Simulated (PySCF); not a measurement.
# BH7P2: the cost of one run

The runs use PySCF 2.14.0, with density-fitted response routines of our own; the level of theory stands in each step. All values are computed, except where a source is named. Atoms count from 0, in the outputs and in this text.

## (1) The starting structure

10 atoms, charge 0, multiplicity 1; geometry from: GFN2-xTB. The atoms were then displaced at random by about 0.01 Å, so the start is not that level's minimum.

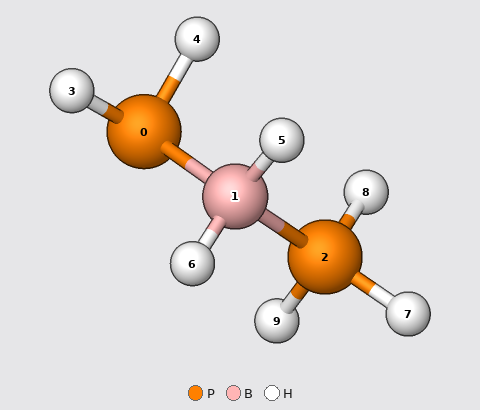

The starting geometry (phosphorus orange, boron pink, hydrogen white), atoms numbered.

## (2) Optimising the geometry at PBE0-D3(BJ)/def2-SVP

Job settings and geometry (Å):

```
{"job": {"xc": "PBE0", "basis": "def2-SVP", "d3": "d3bj", "grid": 1, "shake": 0.01, "kind": "geom"}, "charge": 0, "multiplicity": 1}
P      1.534730     0.636040     0.588560
B      0.306860    -0.769120    -0.104860
P     -1.311140     0.027930     0.589970
H      2.755650     0.105940     0.209570
H      1.476500     1.475580    -0.545990
H      0.228740    -0.842880    -1.283550
H      0.476950    -1.789420     0.481750
H     -2.576530    -0.440320     0.459230
H     -1.540590     1.342450     0.240810
H     -1.300730     0.232880     1.972220
```

The run is started by

```
> OMP_NUM_THREADS=1 python probes_run.py task.json out
```

The driver reads the jobs from task.json and runs them one after another.

**Question.** How long does this first job take on 1 thread of Arm Neoverse V1, shared host, and how much memory does it need?

About 15 s, with a peak of 0.37 GiB.
